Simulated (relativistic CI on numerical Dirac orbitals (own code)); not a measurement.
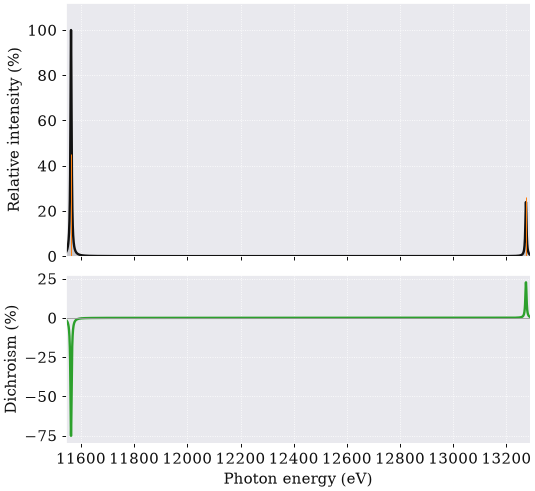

Computed core-level spectrum (absorption) of an ion of charge +2 in a field of D3d symmetry with 10Dq = 31,900, Dσ = −510, Dτ = −200 cm⁻¹. Sticks are the strongest transitions, on a scale of their own. Multiplet model: relativistic Dirac–Coulomb–Breit theory, one configuration a step, Slater integrals scaled by 0.9, 300 K, Voigt broadening (Lorentzian 5 eV, Gaussian 1 eV full widths), computed with a radial Dirac CI code. Dichroism is for the ground state at zero temperature, magnetised by an exchange field of 10 meV on Sz.

Question: Which element and which edge or line is it?

Answer: L₂,₃ X-ray absorption of Pt²⁺, initial configuration [Xe] 4f¹⁴ 5d⁸. The main maxima lie at 11562.5 eV (100) and 13273.3 eV (24), heights in % of the largest; the centroid is at 11894.5 eV. The lower edge holds 0.81 of the intensity (branching ratio, edges parted at 12420 eV), and the core spin-orbit splitting of the orbitals is 1750 eV. The ground state has S = 0.99. The circular dichroism (Δm = −1 less Δm = +1) is largest at 11562.5 eV, −75 % of the isotropic maximum; its integrals over the lower and upper edge are −0.201 and 0.061 of the sum over the three polarisations. The magnetised ground state has ⟨Lz⟩ = −0.47 and ⟨Sz⟩ = −0.98.

Caveat: free-ion energies, so absolute edge positions are off by a few eV from solids.
